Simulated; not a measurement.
Given this structure, the input geometry of an electronic-structure calculation (not necessarily at equilibrium); the starting structure was generated, so it need not be a known form of this composition, written in its standard cell:

```
CELL_PARAMETERS angstrom
3.68782 0.00000 0.00000
0.00000 3.68782 0.00000
0.00000 0.00000 3.68782
ATOMIC_POSITIONS crystal
Sc 0.00000 0.00000 0.00000
Sc 0.50000 0.50000 0.50000
```

Question: Predict the [001] zone-axis pattern (80 kV, kinematic, B = 0.5 Å²).

Answer: The spots form a square net with both shortest vectors at d = 2.61 Å, 90.0° apart. They are 1 -1 0 and 1 1 0. The pattern has symmetry 4mm. The lattice centring (I) removes all reflections that break h + k + l = 2n.

Strongest reflections with d > 0.80 Å, one of each family (|F|² from tabulated Gaussian fits of the electron scattering factors, times a small damping for the curvature of the Ewald sphere):

```json
{"hkl": "1 1 0", "d (Å)": "2.608", "I (strongest = 100)": "100"}
{"hkl": "2 0 0", "d (Å)": "1.844", "I (strongest = 100)": "46"}
{"hkl": "2 2 0", "d (Å)": "1.304", "I (strongest = 100)": "19"}
{"hkl": "3 1 0", "d (Å)": "1.166", "I (strongest = 100)": "14"}
{"hkl": "4 0 0", "d (Å)": "0.922", "I (strongest = 100)": "6"}
{"hkl": "3 3 0", "d (Å)": "0.869", "I (strongest = 100)": "5"}
```

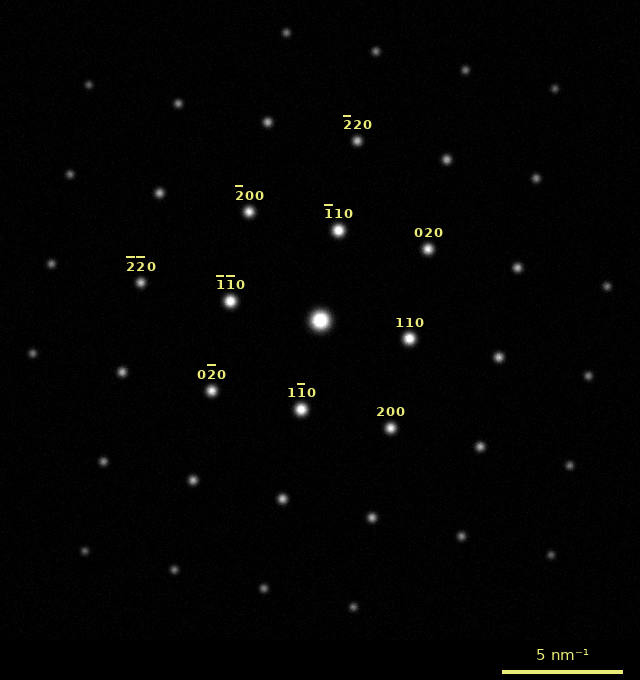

Calculated pattern, seen from the source side with [001] pointing towards the source.

Time and hardware: the r2SCAN single point behind this took 14 s of wall time on 2 threads (processor not recorded). The program was a development build.
